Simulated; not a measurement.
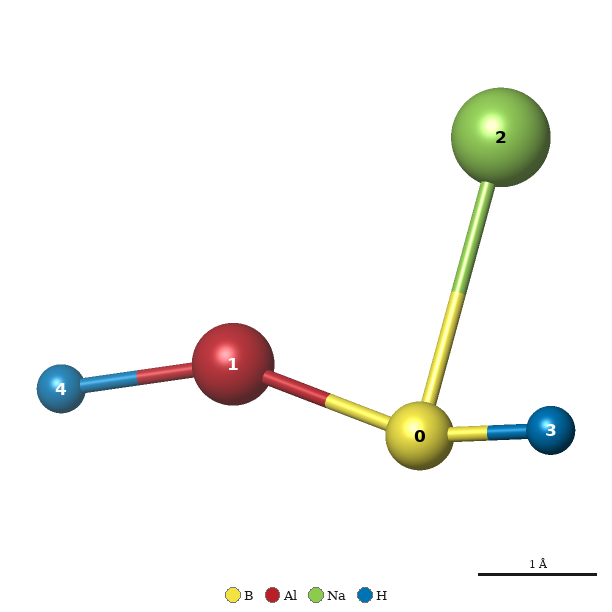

The structure as it stands in the input. Atoms are numbered from 0, in the order of the input.

Input file:

```yaml
crystal:
  periodic: [false, false, false]
  atoms:
    - {symbol: B, position_ang: [-0.491221, -0.014949, 0.174058]}
    - {symbol: Al, position_ang: [0.691289, -1.256699, -0.740587]}
    - {symbol: Na, position_ang: [1.379236, -0.434453, 2.082491]}
    - {symbol: H, position_ang: [-0.917445, 0.694786, 1.071486]}
    - {symbol: H, position_ang: [1.125539, -2.137070, -1.998050]}
basis:
  gaussian: {orbitals: def2-TZVP}
magnetization: {spin_polarized: true, initial_magnetization: 1}
hamiltonian: {xc: pbe0, dispersion: d4}
relax: {f_tol: 0.005, max_steps: 200}
```

Command:

```sh
dft run in.yaml --threads 2 --pin off --events-out ev --progress --plain --max-ram 4352MiB
```

Output (its end):

```
mean field -11712.60970916 eV, -430.4304677195 hartree, gradient 2.4e-5 eV, S^2 0.784759; 5 other end points of the search recorded, 0 dependent functions left out
the calculation of the forces begins
reference -11712.60974447 eV, -430.4304690174 hartree; 16, 15 occupied and 96, 97 virtual orbitals, 822 factors
Total energy: -11712.67560011 eV, -430.4328891675 hartree
Atom 0 at    -0.485412    -0.023289     0.163925 Å, force    -0.004407     0.002627    -0.000890 eV/Å
Atom 1 at     0.709265    -1.259012    -0.718504 Å, force     0.002988    -0.002265    -0.000416 eV/Å
Atom 2 at     1.350781    -0.419105     2.072867 Å, force     0.001340    -0.000623     0.000671 eV/Å
Atom 3 at    -0.884035     0.667504     1.063227 Å, force     0.000089     0.000354     0.000866 eV/Å
Atom 4 at     1.096798    -2.114482    -1.992117 Å, force    -0.000010    -0.000094    -0.000231 eV/Å
Dipole moment:     0.600269     0.091945     1.104761 e Å
```

Timing: the PBE0-D4/def2-TZVP run behind this (5 atoms in its input) needed 25 s of wall time on 2 threads of Intel Xeon 6975P-C. The host was shared, so the time is rough. The program was a development build.
